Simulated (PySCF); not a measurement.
```yaml
atoms:
  - { symbol: Cu, position_ang: [-0.0355, -0.2845, -0.9002] }
  - { symbol: N, position_ang: [-0.0220, -0.2831, 0.9765] }
  - { symbol: C, position_ang: [-0.0125, -0.2760, 2.1315] }
  - { symbol: C, position_ang: [0.0029, -0.2663, 3.5784] }
  - { symbol: H, position_ang: [-0.4505, -1.1905, 3.9653] }
  - { symbol: H, position_ang: [-0.5655, 0.5968, 3.9543] }
  - { symbol: H, position_ang: [1.0386, -0.1975, 3.9419] }
  - { symbol: C, position_ang: [-0.0499, -0.2834, -2.7937] }
  - { symbol: C, position_ang: [0.0895, 0.7932, -3.5855] }
  - { symbol: H, position_ang: [-0.1820, -1.2309, -3.3449] }
  - { symbol: H, position_ang: [0.2299, 1.8072, -3.1879] }
  - { symbol: H, position_ang: [0.0726, 0.7321, -4.6848] }
```

Geometry: PBE0-D3(BJ)/def2-SVP.

The calculation used B3LYP/def2-SVPD, SCF density, gas phase in PySCF 2.14.0.

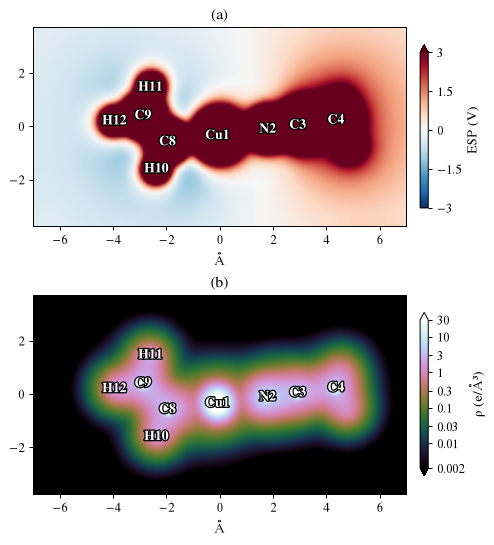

C4H6CuN (Cu(NCMe)(vinyl)). (a) molecular electrostatic potential; (b) total electron density on the plane of atoms C9, C8 and H10.

### What does the map show?

The section cuts through Cu, N, C and H sites.
C–N (1.16 Å): ρ is about 3.5 e/Å³ halfway.
C–C (1.34 Å): the density is about 2.2 e/Å³ at the midpoint.
Cu–N (1.88 Å): ρ is about 0.69 e/Å³ halfway.
C–Cu (1.89 Å): ρ at the midpoint is about 0.82 e/Å³.
C–H (1.10 Å): the density is about 1.9 e/Å³ at the midpoint.
Outside the dense part of the molecule the potential is most negative (−1.1 V) near H10.

The TDDFT B3LYP/def2-SVPD run behind this (12 atoms in its input) took 36 s of wall time on one thread of Arm Neoverse V1, with a peak memory of 0.87 GiB. The host was shared with other jobs, which can slow a run.
